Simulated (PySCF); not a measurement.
# C₄H₆O₄: first hyperpolarisability

Wanted: first hyperpolarisability for C₄H₆O₄ (`COC(=O)C(=O)OC`).

Programs: PySCF 2.14.0, with routines of our own; each step states its level. All values are computed. Atoms count from 0.

## Step 1: The starting structure

14 atoms, charge 0, multiplicity 1; geometry from: GFN2-xTB.

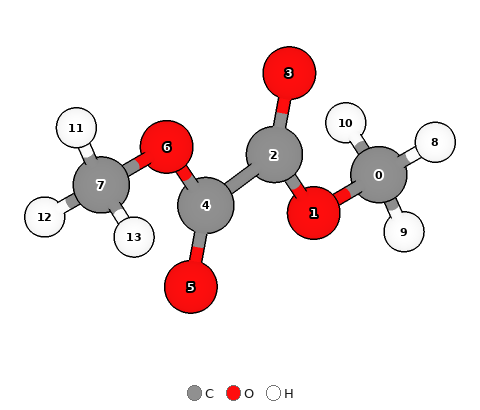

The starting geometry (carbon grey, oxygen red, hydrogen white).

## Step 2: First hyperpolarisability: quadratic response CAM-B3LYP/def2-SVPD

The job: settings as JSON, then the geometry in Å.

```
{"job": {"kind": "beta", "xc": "CAM-B3LYP", "basis": "def2-SVPD", "wavelengths": [1550, 1064, 694.3]}, "charge": 0, "multiplicity": 1}
C     -2.959385    -0.315078    -0.250019
O     -1.607829    -0.159761    -0.667896
C     -0.705345    -0.081151     0.296016
O     -0.936909    -0.130568     1.473653
C      0.705132     0.083597    -0.302711
O      0.937859     0.133233    -1.480114
O      1.606304     0.161410     0.662497
C      2.959229     0.314174     0.248270
H     -3.260205     0.530084     0.372353
H     -3.554299    -0.356470    -1.158061
H     -3.071184    -1.234748     0.327715
H      3.551023     0.357603     1.158401
H      3.261011    -0.534157    -0.369249
H      3.073919     1.231361    -0.333022
```

Level: quadratic response CAM-B3LYP/def2-SVPD first hyperpolarisability, Taylor convention, gas phase.

Launch:

```bash
OMP_NUM_THREADS=1 python excited_run.py task.json out
```

This one command runs all jobs of the session in turn.

Standard output:

```text
coarse grid: 12408 points
cycle   1  E = -456.0322844957  dE =  1.604e+00  |g| = 1.262e+00  |ddm| = 5.110e+00
cycle   2  E = -455.5746628447  dE =  4.576e-01  |g| = 2.083e+00  |ddm| = 3.642e+00
cycle   3  E = -456.3358779396  dE = -7.612e-01  |g| = 2.105e-01  |ddm| = 2.449e+00
cycle   4  E = -456.3418649802  dE = -5.987e-03  |g| = 1.115e-01  |ddm| = 3.172e-01
cycle   5  E = -456.3440160787  dE = -2.151e-03  |g| = 1.340e-02  |ddm| = 1.141e-01
cycle   6  E = -456.3440554755  dE = -3.940e-05  |g| = 4.985e-03  |ddm| = 3.380e-02
cycle   7  E = -456.3440613863  dE = -5.911e-06  |g| = 1.339e-03  |ddm| = 9.232e-03
final grid: 121896 points
cycle   8  E = -456.4471469703  dE = -3.415e-05  |g| = 3.715e-03  |ddm| = 7.366e-02
cycle   9  E = -456.4471457560  dE =  1.214e-06  |g| = 4.732e-03  |ddm| = 1.233e-02
cycle  10  E = -456.4471497667  dE = -4.011e-06  |g| = 7.263e-04  |ddm| = 5.261e-03
cycle  11  E = -456.4471498608  dE = -9.410e-08  |g| = 2.625e-04  |ddm| = 9.779e-04
cycle  12  E = -456.4471498730  dE = -1.219e-08  |g| = 8.889e-05  |ddm| = 4.393e-04
cycle  13  E = -456.4471498747  dE = -1.731e-09  |g| = 2.227e-05  |ddm| = 1.099e-04
cycle  14  E = -456.4471498748  dE = -1.455e-10  |g| = 6.475e-06  |ddm| = 5.311e-05
converged SCF energy = -456.4471498748

Lowest singlets (eV, f): 4.4256 0.0002  5.9021 0.0000  6.8477 0.0000

First hyperpolarisability (au)
process     nm      |vector|   parallel      HRS      DR
static         -        0.18       None       0.13   2.114
shg       1550.0        0.19       None       0.14   2.096
eope      1550.0        0.18       None          -       -
shg       1064.0        0.20       None       0.14   2.074
eope      1064.0        0.19       None          -       -
shg        694.3        0.23       None       0.17   1.989
eope       694.3        0.19       None          -       -
```

Wall time 46 s (1 thread of Arm Neoverse V2, shared host); peak memory 0.91 GiB.

The fields below are evaluated on a grid from the run's orbitals.

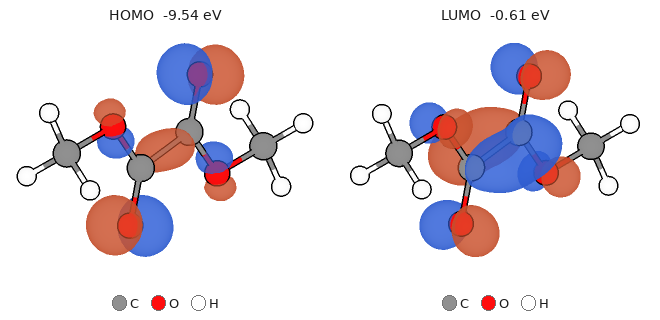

CAM-B3LYP/def2-SVPD orbitals near the gap, drawn at the value that encloses 70 % of each; the two colours are the two signs.

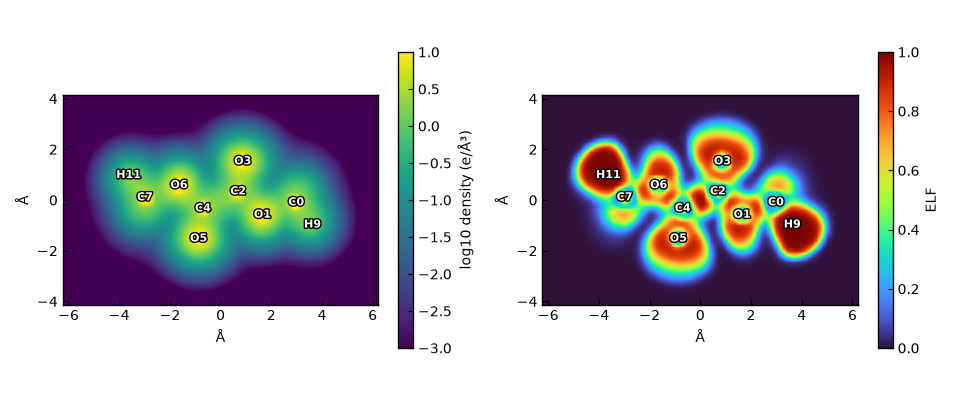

Density (left) and ELF (right) in a plane through or near 10 of the atoms.

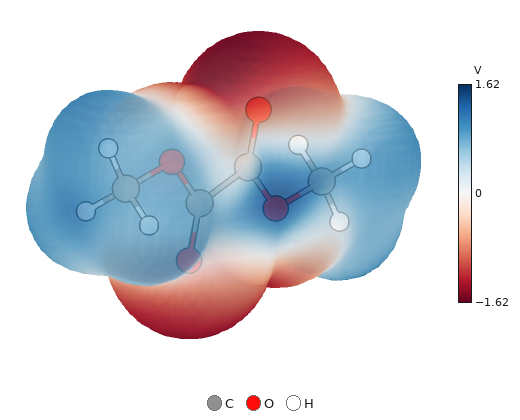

The potential that a unit positive charge feels on the 0.002 e/bohr³ surface, from -1.62 V near O3 to 1.29 V near C4.

## Step 3: First hyperpolarisability: CAM-B3LYP/aug-pcseg-0 in carbondisulfide

The job, as its differences from that of step 2:

```diff
@@ -1,2 +1,2 @@
-{"job": {"kind": "beta", "xc": "CAM-B3LYP", "basis": "def2-SVPD", "wavelengths": [1550, 1064, 694.3]}, "charge": 0, "multiplicity": 1}
+{"job": {"kind": "beta", "xc": "CAM-B3LYP", "basis": "aug-pcseg-0", "wavelengths": [1550, 1064, 694.3], "solvent": "carbondisulfide"}, "charge": 0, "multiplicity": 1}
 C     -2.959385    -0.315078    -0.250019
```

Level: CAM-B3LYP/aug-pcseg-0.

Standard output:

```text
KeyError: 'carbondisulfide'
```

Wall time 0.02 s (1 thread of Arm Neoverse V2, shared host).

Diagnosis: The input was refused with the message shown. Cure: check the setting that the message names.

## Step 4: First hyperpolarisability: quadratic response CAM-B3LYP/6-31G

The job, as its differences from that of step 3:

```diff
@@ -1,2 +1,2 @@
-{"job": {"kind": "beta", "xc": "CAM-B3LYP", "basis": "aug-pcseg-0", "wavelengths": [1550, 1064, 694.3], "solvent": "carbondisulfide"}, "charge": 0, "multiplicity": 1}
+{"job": {"kind": "beta", "xc": "CAM-B3LYP", "basis": "6-31G", "wavelengths": [436], "scf": {"guess": "1e", "max_cycle": 93}}, "charge": 0, "multiplicity": 1}
 C     -2.959385    -0.315078    -0.250019
```

Level: quadratic response CAM-B3LYP/6-31G first hyperpolarisability, Taylor convention, gas phase.

Standard output:

```text
final grid: 121896 points
cycle   1  E = -306.1050516991  dE =  8.114e+01  |g| = 7.569e+00  |ddm| = 9.279e+01
cycle   2  E = -389.5156263829  dE = -8.341e+01  |g| = 8.124e+00  |ddm| = 9.262e+01
cycle   3  E = -418.0405258214  dE = -2.852e+01  |g| = 7.461e+00  |ddm| = 2.361e+01
cycle   4  E = -414.9611495839  dE =  3.079e+00  |g| = 7.958e+00  |ddm| = 1.219e+01
cycle   5  E = -414.8773665048  dE =  8.378e-02  |g| = 7.959e+00  |ddm| = 2.254e-01
cycle   6  E = -416.7750611476  dE = -1.898e+00  |g| = 7.879e+00  |ddm| = 6.889e+00
cycle   7  E = -416.7609237694  dE =  1.414e-02  |g| = 7.883e+00  |ddm| = 5.543e-01
cycle   8  E = -419.8959182190  dE = -3.135e+00  |g| = 8.426e+00  |ddm| = 9.451e+00
cycle   9  E = -419.1737315227  dE =  7.222e-01  |g| = 8.285e+00  |ddm| = 7.375e-01
cycle  10  E = -313.4831637104  dE =  1.057e+02  |g| = 9.757e+00  |ddm| = 8.409e+01
cycle  11  E = -452.5587627258  dE = -1.391e+02  |g| = 3.323e+00  |ddm| = 8.288e+01
cycle  12  E = -437.4966410210  dE =  1.506e+01  |g| = 6.316e+00  |ddm| = 1.093e+01
cycle  13  E = -456.1044963035  dE = -1.861e+01  |g| = 1.353e+00  |ddm| = 1.023e+01
cycle  14  E = -456.3196502437  dE = -2.152e-01  |g| = 1.090e+00  |ddm| = 1.791e+00
cycle  15  E = -456.5326343769  dE = -2.130e-01  |g| = 3.937e-01  |ddm| = 9.283e-01
cycle  16  E = -456.5507539664  dE = -1.812e-02  |g| = 2.700e-01  |ddm| = 3.624e-01
cycle  17  E = -456.5645316163  dE = -1.378e-02  |g| = 1.534e-01  |ddm| = 2.345e-01
cycle  18  E = -456.5698408495  dE = -5.309e-03  |g| = 5.647e-02  |ddm| = 1.578e-01
cycle  19  E = -456.5705025329  dE = -6.617e-04  |g| = 2.397e-02  |ddm| = 7.636e-02
cycle  20  E = -456.5706242380  dE = -1.217e-04  |g| = 4.435e-03  |ddm| = 2.474e-02
cycle  21  E = -456.5706285900  dE = -4.352e-06  |g| = 2.418e-03  |ddm| = 6.336e-03
cycle  22  E = -456.5706297501  dE = -1.160e-06  |g| = 5.852e-04  |ddm| = 2.291e-03
cycle  23  E = -456.5706298450  dE = -9.485e-08  |g| = 1.948e-04  |ddm| = 1.019e-03
cycle  24  E = -456.5706298545  dE = -9.479e-09  |g| = 4.861e-05  |ddm| = 2.101e-04
cycle  25  E = -456.5706298554  dE = -9.278e-10  |g| = 1.389e-05  |ddm| = 1.079e-04
converged SCF energy = -456.5706298554

Lowest singlets (eV, f): 4.3077 0.0009  5.7946 0.0000  6.9255 0.0000

First hyperpolarisability (au)
process     nm      |vector|   parallel      HRS      DR
static         -        0.15       None       0.18   1.674
eope       436.0        0.14       None          -       -
```

Wall time 13 s (1 thread of Arm Neoverse V2, shared host).

Despite a poor start guess, the SCF converged in 25 cycles.

Warnings kept with the result: second harmonic within 0.3 eV of the first excitation or beyond it: left out.

## Step 5: First hyperpolarisability: quadratic response CAM-B3LYP/LANL2DZ

The job, as its differences from that of step 4:

```diff
@@ -1,2 +1,2 @@
-{"job": {"kind": "beta", "xc": "CAM-B3LYP", "basis": "6-31G", "wavelengths": [436], "scf": {"guess": "1e", "max_cycle": 93}}, "charge": 0, "multiplicity": 1}
+{"job": {"kind": "beta", "xc": "CAM-B3LYP", "basis": "LANL2DZ", "wavelengths": [436, 300], "scf": {"level_shift": 0.9, "diis": false, "max_cycle": 53}}, "charge": 0, "multiplicity": 1}
 C     -2.959385    -0.315078    -0.250019
```

Level: quadratic response CAM-B3LYP/LANL2DZ first hyperpolarisability, Taylor convention, gas phase.

Standard output:

```text
final grid: 121896 points
cycle   1  E = -455.9787883705  dE =  2.227e+00  |g| = 1.574e+00  |ddm| = 3.912e+00
cycle   2  E = -456.5875835059  dE = -6.088e-01  |g| = 5.355e-01  |ddm| = 1.707e+00
cycle   3  E = -456.6423940739  dE = -5.481e-02  |g| = 1.736e-01  |ddm| = 5.800e-01
cycle   4  E = -456.6522474426  dE = -9.853e-03  |g| = 9.068e-02  |ddm| = 2.275e-01
cycle   5  E = -456.6549910406  dE = -2.744e-03  |g| = 4.574e-02  |ddm| = 1.090e-01
cycle   6  E = -456.6559990735  dE = -1.008e-03  |g| = 2.998e-02  |ddm| = 5.637e-02
cycle   7  E = -456.6564303998  dE = -4.313e-04  |g| = 1.929e-02  |ddm| = 3.937e-02
cycle   8  E = -456.6566318625  dE = -2.015e-04  |g| = 1.350e-02  |ddm| = 2.717e-02
cycle   9  E = -456.6567309161  dE = -9.905e-05  |g| = 9.432e-03  |ddm| = 2.008e-02
cycle  10  E = -456.6567813477  dE = -5.043e-05  |g| = 6.780e-03  |ddm| = 1.448e-02
cycle  11  E = -456.6568077051  dE = -2.636e-05  |g| = 4.902e-03  |ddm| = 1.058e-02
cycle  12  E = -456.6568217826  dE = -1.408e-05  |g| = 3.593e-03  |ddm| = 7.688e-03
cycle  13  E = -456.6568294452  dE = -7.663e-06  |g| = 2.653e-03  |ddm| = 5.622e-03
cycle  14  E = -456.6568336876  dE = -4.242e-06  |g| = 1.977e-03  |ddm| = 4.124e-03
cycle  15  E = -456.6568360729  dE = -2.385e-06  |g| = 1.484e-03  |ddm| = 3.043e-03
cycle  16  E = -456.6568374331  dE = -1.360e-06  |g| = 1.121e-03  |ddm| = 2.258e-03
cycle  17  E = -456.6568382184  dE = -7.854e-07  |g| = 8.526e-04  |ddm| = 1.685e-03
cycle  18  E = -456.6568386771  dE = -4.587e-07  |g| = 6.519e-04  |ddm| = 1.265e-03
cycle  19  E = -456.6568389476  dE = -2.705e-07  |g| = 5.009e-04  |ddm| = 9.547e-04
cycle  20  E = -456.6568391086  dE = -1.610e-07  |g| = 3.865e-04  |ddm| = 7.243e-04
cycle  21  E = -456.6568392052  dE = -9.655e-08  |g| = 2.994e-04  |ddm| = 5.521e-04
cycle  22  E = -456.6568392635  dE = -5.828e-08  |g| = 2.326e-04  |ddm| = 4.227e-04
cycle  23  E = -456.6568392989  dE = -3.539e-08  |g| = 1.813e-04  |ddm| = 3.248e-04
cycle  24  E = -456.6568393204  dE = -2.159e-08  |g| = 1.416e-04  |ddm| = 2.505e-04
cycle  25  E = -456.6568393337  dE = -1.322e-08  |g| = 1.108e-04  |ddm| = 1.938e-04
cycle  26  E = -456.6568393418  dE = -8.137e-09  |g| = 8.689e-05  |ddm| = 1.503e-04
cycle  27  E = -456.6568393468  dE = -5.011e-09  |g| = 6.823e-05  |ddm| = 1.169e-04
cycle  28  E = -456.6568393499  dE = -3.101e-09  |g| = 5.364e-05  |ddm| = 9.108e-05
cycle  29  E = -456.6568393518  dE = -1.918e-09  |g| = 4.222e-05  |ddm| = 7.111e-05
cycle  30  E = -456.6568393530  dE = -1.194e-09  |g| = 3.326e-05  |ddm| = 5.560e-05
cycle  31  E = -456.6568393538  dE = -7.409e-10  |g| = 2.622e-05  |ddm| = 4.354e-05
level shift removed, Fock matrix diagonalised once more
converged SCF energy = -456.6568393538

Lowest singlets (eV, f): 4.3027 0.0006  5.7699 0.0000  6.8500 0.0000

First hyperpolarisability (au)
process     nm      |vector|   parallel      HRS      DR
static         -        0.06       None       0.07   1.666
eope       436.0        0.08       None          -       -
```

Run time: 15 s. Hardware: 1 thread of Arm Neoverse V2, shared host.

Despite no DIIS and a large level shift, the SCF converged in 31 cycles.

Warnings kept with the result: second harmonic within 0.3 eV of the first excitation or beyond it: left out; second harmonic within 0.3 eV of the first excitation or beyond it: left out.

## Step 6: First hyperpolarisability: quadratic response CAM-B3LYP/6-31+G*

The job: settings as JSON, then the geometry in Å.

```
{"job": {"kind": "beta", "xc": "CAM-B3LYP", "basis": "6-31+G*", "wavelengths": [300, 266], "scf": {"max_cycle": 86}}, "charge": 0, "multiplicity": 1}
C     -5.593238    -0.595497    -0.472536
O     -3.038797    -0.301948    -1.262323
C     -1.333102    -0.153375     0.559470
O     -1.770758    -0.246774     2.785204
C      1.332699     0.157998    -0.572124
O      1.772554     0.251810    -2.797415
O      3.035915     0.305065     1.252119
C      5.592943     0.593789     0.469230
H     -6.161787     1.001859     0.703747
H     -6.717625    -0.673728    -2.188735
H     -5.804538    -2.333674     0.619381
H      6.711433     0.675870     2.189378
H      6.163311    -1.009557    -0.697881
H      5.809707     2.327272    -0.629412
```

Level: quadratic response CAM-B3LYP/6-31+G* first hyperpolarisability, Taylor convention, gas phase.

Standard output:

```text
final grid: 121896 points
cycle   1  E = -450.4888431367  dE =  1.802e+00  |g| = 2.894e+00  |ddm| = 2.576e+00
cycle   2  E = -403.5158293594  dE =  4.697e+01  |g| = 7.807e+00  |ddm| = 9.723e+00
cycle   3  E = -444.8065641132  dE = -4.129e+01  |g| = 4.367e+00  |ddm| = 8.273e+00
cycle   4  E = -425.3189017443  dE =  1.949e+01  |g| = 4.877e+00  |ddm| = 5.610e+00
cycle   5  E = -446.3839612800  dE = -2.107e+01  |g| = 3.204e+00  |ddm| = 4.162e+00
cycle   6  E = -445.8020182850  dE =  5.819e-01  |g| = 3.502e+00  |ddm| = 3.550e+00
cycle   7  E = -452.9536845909  dE = -7.152e+00  |g| = 1.886e+00  |ddm| = 2.396e+00
cycle   8  E = -452.6401133279  dE =  3.136e-01  |g| = 2.318e+00  |ddm| = 1.569e+00
cycle   9  E = -453.5610193236  dE = -9.209e-01  |g| = 1.365e+00  |ddm| = 1.028e+00
cycle  10  E = -452.5744883487  dE =  9.865e-01  |g| = 2.375e+00  |ddm| = 1.978e+00
[... 66 cycles left out ...]
cycle  77  E = -454.3093498503  dE =  2.182e-03  |g| = 2.195e-02  |ddm| = 1.639e-01
cycle  78  E = -454.3099198465  dE = -5.700e-04  |g| = 2.306e-02  |ddm| = 4.872e-02
cycle  79  E = -454.3114461712  dE = -1.526e-03  |g| = 2.344e-02  |ddm| = 1.139e-01
cycle  80  E = -454.3141594552  dE = -2.713e-03  |g| = 2.234e-02  |ddm| = 1.884e-01
cycle  81  E = -454.3138400341  dE =  3.194e-04  |g| = 1.996e-02  |ddm| = 2.937e-02
cycle  82  E = -454.3099420525  dE =  3.898e-03  |g| = 3.543e-02  |ddm| = 2.633e-01
cycle  83  E = -454.3063249021  dE =  3.617e-03  |g| = 3.332e-02  |ddm| = 2.998e-01
cycle  84  E = -454.2994723201  dE =  6.853e-03  |g| = 8.979e-02  |ddm| = 4.417e-01
cycle  85  E = -454.3007487542  dE = -1.276e-03  |g| = 8.974e-02  |ddm| = 1.055e-01
cycle  86  E = -454.3121165745  dE = -1.137e-02  |g| = 4.596e-02  |ddm| = 7.971e-01
SCF not converged, last energy = -454.3121165745
```

Wall time 43 s (1 thread of Arm Neoverse V2, shared host); peak memory 0.84 GiB.

Why it failed: All coordinates were scaled by 1.89, as when Å and bohr are mixed up; on that geometry the gradient is still 4.6e-02 after 86 cycles. Cure: restore the coordinates. Numbers printed on the way are no properties of the molecule.

## Step 7: First hyperpolarisability: quadratic response CAM-B3LYP/cc-pVDZ in tetrahydrofuran

The job: settings as JSON, then the geometry in Å.

```
{"job": {"kind": "beta", "xc": "CAM-B3LYP", "basis": "cc-pVDZ", "wavelengths": [800], "solvent": "tetrahydrofuran", "scf": {"conv": 1e-07}}, "charge": 0, "multiplicity": 1}
C     -2.959385    -0.315078    -0.250019
O     -1.607829    -0.159761    -0.667896
C     -0.705345    -0.081151     0.296016
O     -0.936909    -0.130568     1.473653
C      0.705132     0.083597    -0.302711
O      0.937859     0.133233    -1.480114
O      1.606304     0.161410     0.662497
C      2.959229     0.314174     0.248270
H     -3.260205     0.530084     0.372353
H     -3.554299    -0.356470    -1.158061
H     -3.071184    -1.234748     0.327715
H      3.551023     0.357603     1.158401
H      3.261011    -0.534157    -0.369249
H      3.073919     1.231361    -0.333022
```

Method: quadratic response CAM-B3LYP/cc-pVDZ first hyperpolarisability, Taylor convention, IEF-PCM tetrahydrofuran (non-equilibrium response, no local-field factor).

Standard output:

```text
final grid: 121896 points
cycle   1  E = -456.4681026429  dE =  1.689e+00  |g| = 1.282e+00  |ddm| = 6.882e+00
cycle   2  E = -456.0805844163  dE =  3.875e-01  |g| = 1.987e+00  |ddm| = 3.770e+00
cycle   3  E = -456.7777322884  dE = -6.971e-01  |g| = 1.815e-01  |ddm| = 2.303e+00
cycle   4  E = -456.7821269540  dE = -4.395e-03  |g| = 9.987e-02  |ddm| = 2.964e-01
cycle   5  E = -456.7838433943  dE = -1.716e-03  |g| = 1.246e-02  |ddm| = 1.130e-01
cycle   6  E = -456.7838790799  dE = -3.569e-05  |g| = 4.594e-03  |ddm| = 2.493e-02
cycle   7  E = -456.7838840079  dE = -4.928e-06  |g| = 1.211e-03  |ddm| = 8.048e-03
cycle   8  E = -456.7838844863  dE = -4.784e-07  |g| = 2.812e-04  |ddm| = 2.817e-03
cycle   9  E = -456.7838845125  dE = -2.619e-08  |g| = 7.509e-05  |ddm| = 6.716e-04
converged SCF energy = -456.7838845125

Lowest singlets (eV, f): 4.4928 0.0007  5.9927 0.0000  6.9183 0.0000

First hyperpolarisability (au)
process     nm      |vector|   parallel      HRS      DR
shg        800.0        0.12       None        0.3   1.541
```

Run time: 19 s. Hardware: 1 thread of Arm Neoverse V2, shared host; peak memory 0.88 GiB.

## Step 8: Summary of results

| quantity | value |
| --- | --- |
| β vector (step 2, quadratic response CAM-B3LYP/def2-SVPD) | static 0, SHG 1550.0 nm 0, SHG 1064.0 nm 0, SHG 694.3 nm 0 au |
| surface potential, least and greatest | -1.62 V and 1.29 V |
| β vector (step 4, quadratic response CAM-B3LYP/6-31G) | static 0 au |
| β vector (step 5, quadratic response CAM-B3LYP/LANL2DZ) | static 0 au |
| β vector (step 7, quadratic response CAM-B3LYP/cc-pVDZ in tetrahydrofuran) | SHG 800.0 nm 0 au |
| runs | 2 failed, 0 ended on unsound input |

What this shows: At CAM-B3LYP/def2-SVPD, counted by nearest atom on the grid, the HOMO lies on O3, O5 about 37 % each; O1, O6 about 6 % each, the LUMO on C2, C4 about 25 % each; O3, O5 about 17 % each.
